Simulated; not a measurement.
A series of calculations on MgBrCl and related structures

## 1. Relaxation

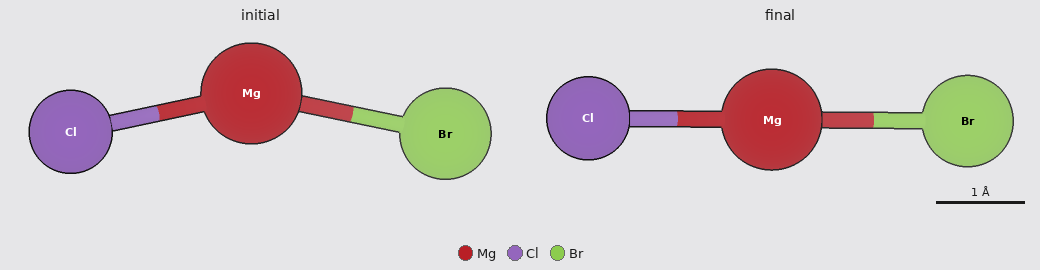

The structure of MgBrCl before (left) and after (right) a relaxation, at one scale.

Style: ball-and-stick. Shown at a tilt.

It is one of the separated products of a reaction.

Level of theory: RKS PBE0-D4/def2-TZVP. Settings: force threshold 0.005 eV/Å; at most 200 steps.

Summarise the run.

Answer. The largest move after the best rigid fit is that of the Mg atom, 0.30 Å. By element the largest moves are Mg 0.30 Å, Cl 0.16 Å, Br 0.15 Å. Some distances before and after: Br–Mg 2.339 → 2.319 Å, Cl–Mg 2.186 → 2.170 Å. Bond angles that change, for instance: Cl–Mg–Br 157.0° → 180.0°. Over 4 geometry steps the energy falls by 7.53 kJ/mol. Largest force component: 0.31 eV/Å at the start, 0.0017 eV/Å at the end.

## 2. Relaxation

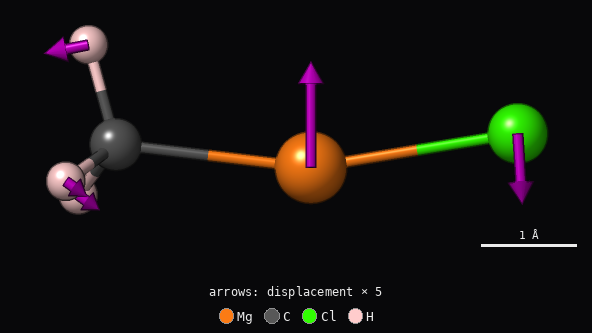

A relaxation of CH₃ClMg. The starting structure is drawn; purple arrows show the displacements, 5 times their true length. The two geometries are superimposed by the best rigid fit.

The picture is a ball-and-stick view, seen face on.



Level of theory: RKS PBE0-D4/def2-TZVP. (force threshold 0.005 eV/Å; at most 200 steps)

**What happened in the run?**

The Mg atom moves most after the best rigid fit: 0.23 Å. By element the largest moves are Mg 0.23 Å, Cl 0.15 Å, H 0.10 Å, C 0.01 Å. Some distances before and after: Cl–Mg 2.210 → 2.193 Å, C–Mg 2.076 → 2.067 Å. Bond angles that change, for instance: C–Mg–Cl 163.9° → 179.7°. After 4 geometry steps the energy has fallen by 0.92 kcal/mol. The largest force component goes from 0.34 to 0.0037 eV/Å. Cost: 4.9 s on 4 threads of Arm Neoverse V2, with other jobs on the host.

## 3. Reaction

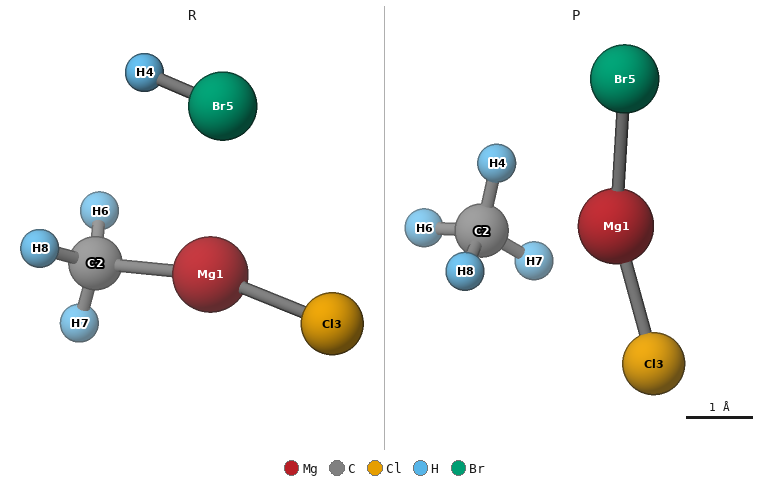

Reactant (R) and product (P) of one elementary step of CH$_{4}$BrClMg. A ball-and-stick model, seen at a tilt.

Stationary points at PBE0-D4/def2-TZVP, single-point energies with CCSD(T)/CBS, SPW92 (LDA), PBE-QIDH, r2SCAN-D4 (def2-TZVPP where no basis is named). The energies are electronic, without zero-point or thermal terms, and both ends are the minima reached downhill from the saddle, with any fragments still in contact. CCSD(T)/CBS stands for a frozen-core estimate: MP2 correlation extrapolated from def2-TZVPP and def2-QZVPP, CCSD(T) minus MP2 from the smaller set.

R:
```xyz
8

Mg   -0.3285   -0.9688   -0.5623
C     0.9155   -0.2100    0.9163
Cl   -1.3819   -2.3083   -1.9703
H    -1.0088    2.2752   -0.5525
Br   -1.6714    1.3861   -1.4484
H     0.3427    0.2693    1.7178
H     1.5287   -0.9864    1.3831
H     1.6035    0.5430    0.5165
```

P:
```xyz
8

Mg   -0.9102   -0.3656   -1.1417
C     0.6494    0.2348    0.8036
Cl   -0.3047   -2.4385   -1.4800
H    -0.0441    1.0575    0.5979
Br   -2.1175    1.6085   -1.4840
H     1.2828    0.5558    1.6291
H     0.1367   -0.6781    1.1207
H     1.3075    0.0256   -0.0456
```

> What is the transition state like, and how high is the barrier?

Counted by bonded pieces, R holds CH₃ClMg + HBr and P holds CH₄ + MgBrCl. From R over the saddle to P, bonds form: Mg1–Br5 (2.85 → 2.81 → 2.34 Å), C2–H4 (3.47 → 2.10 → 1.10 Å). Bonds break: Mg1–C2 (2.08 → 2.10 → 2.56 Å), H4–Br5 (1.43 → 1.47 → 2.99 Å). The saddle has one imaginary mode, 214i cm⁻¹. With CCSD(T)/CBS the barrier is 12.3 kJ/mol from R and 222.4 kJ/mol from P, and P lies 210.1 kJ/mol below R. By Pauling bond orders of the changing bonds the saddle lies closer to R, the higher end, as Hammond's postulate suggests.

```
      level  barrier from R (kJ/mol)  barrier from P (kJ/mol)  P less R (kJ/mol)
CCSD(T)/CBS                     12.3                    222.4             −210.1
SPW92 (LDA)                     −4.6                    192.7             −197.3
   PBE-QIDH                     11.0                    227.4             −216.4
  r2SCAN-D4                      5.9                    222.3             −216.5
```

Against CCSD(T)/CBS, PBE-QIDH comes closest on the barrier from R (−1.3 kJ/mol) and SPW92 (LDA) misses most (−16.9 kJ/mol).

Saddle geometry:

```xyz
8

Mg   -0.4321   -0.8739   -0.7294
C     0.7605    0.0098    0.7631
Cl   -1.1663   -2.4656   -2.0484
H    -0.6337    1.3308   -0.0849
Br   -1.6434    1.6365   -1.1045
H     0.3922    0.8032    1.4264
H     1.0203   -0.8146    1.4392
H     1.7025    0.3738    0.3386
```

The saddle point in the same view, with dashed sticks for the bonds that form or break:

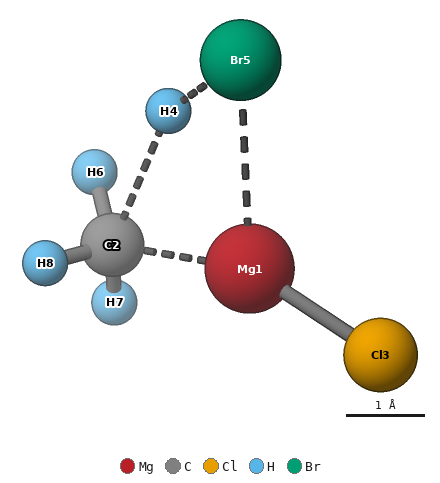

## 4. Path

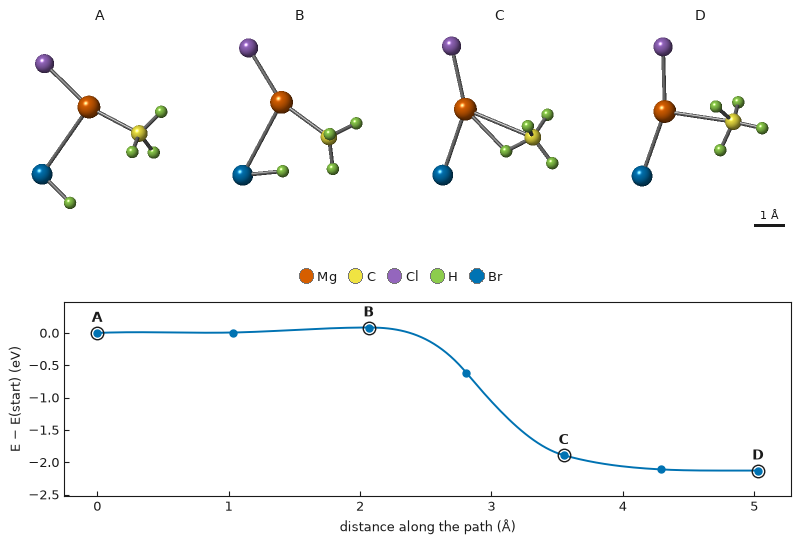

A search for the minimum-energy path of CH4BrClMg by the nudged elastic band. Images are numbered from 0 (start) to 6 (end). Frames A to D are images 0, 2, 4, 6. The picture is a ball-and-stick view, seen from a free direction.

Level of theory: RKS PBE0-D4/def2-SVP. Set-up: 5 movable images; climbing image.

Question: Read off the barrier and say what moves.

Answer: A hydrogen atom shifts from one atom to another. Breaking: Br–H (1.43 → 2.99 Å). Forming: C–H (3.47 → 1.10 Å). The highest point, image 2, lies 0.08 eV above the start and 2.21 eV above the end; the end is at −2.13 eV relative to the start. The band converged in 17 iterations. The largest component of the band force went from 2.9 to 0.017 eV/Å. The climbing image converged on the top of the path. The largest force component is 0.23 eV/Å at the start and 0.26 eV/Å at the end; unless such forces sit on atoms held in place, that end is no minimum, and the barrier measured from it can be far off.
